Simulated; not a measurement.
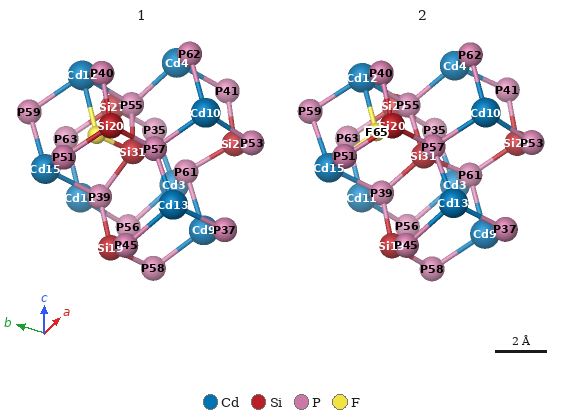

Two geometries of a defect cell of composition Cd16Si16P32F (cell charge +1), drawn at one scale. One is the start of a relaxation, the other its converged end. The picture is a ball-and-stick view of the atoms within 5.0 Å of the atom that moves most (axes of the cell of the calculation, reduced to other axes (origin shifted)), seen from a free direction. Lengths and directions refer to the drawn axes.

Level of theory: DFT, PBEsol, PAW, plane waves. Set-up: plane-wave cutoff 420 eV; k-point mesh 1 × 1 × 1; mesh shifted by (0.25, 0.25, 0.25); no spin polarisation; atoms relaxed in a fixed cell; force threshold 0.03 eV/Å; at most 80 steps.

### Which geometry has the lower energy?

Structure 1 is the relaxed one. The energy falls by 1.144 eV per cell of the calculation in 10 geometry steps. The largest force component goes from 1.7 to 0.0093 eV/Å. The largest move is that of Si31, 0.47 Å along [−1 1 1]. Largest moves by element: Si 0.47 Å, F 0.25 Å, P 0.23 Å, Cd 0.17 Å. The cell stays as it was. Near-neighbour distances that change, for instance: Si31–F65 2.398 → 1.746 Å, Si31–P61 2.235 → 2.544 Å, Cd12–F65 2.385 → 2.544 Å, Cd12–P55 2.459 → 2.609 Å. New bonds form, among them: Si31–F65 (2.40 → 1.75 Å). Among the angles between lasting bonds that change: Si20–P57–Si31 118.9° → 101.6°, Cd12–P55–Si31 112.6° → 96.5°, Cd15–P39–Si31 108.3° → 93.5°.

Limits of the set-up: the cell is charged, on a uniform background, and energies carry no finite-size correction.

The PBEsol relaxation behind this (65 atoms in its input) took 11 s (wall time) on one NVIDIA GB200 GPU, with 8 threads of Arm Neoverse V2. The command was `dft run in.yaml --threads 8 --pin off --max-ram 118750MiB --runs-dir r --events-out ev --progress --plain --backend cuda --devices 0, --max-vram 170GiB`. The host was shared, and the program was a development build.
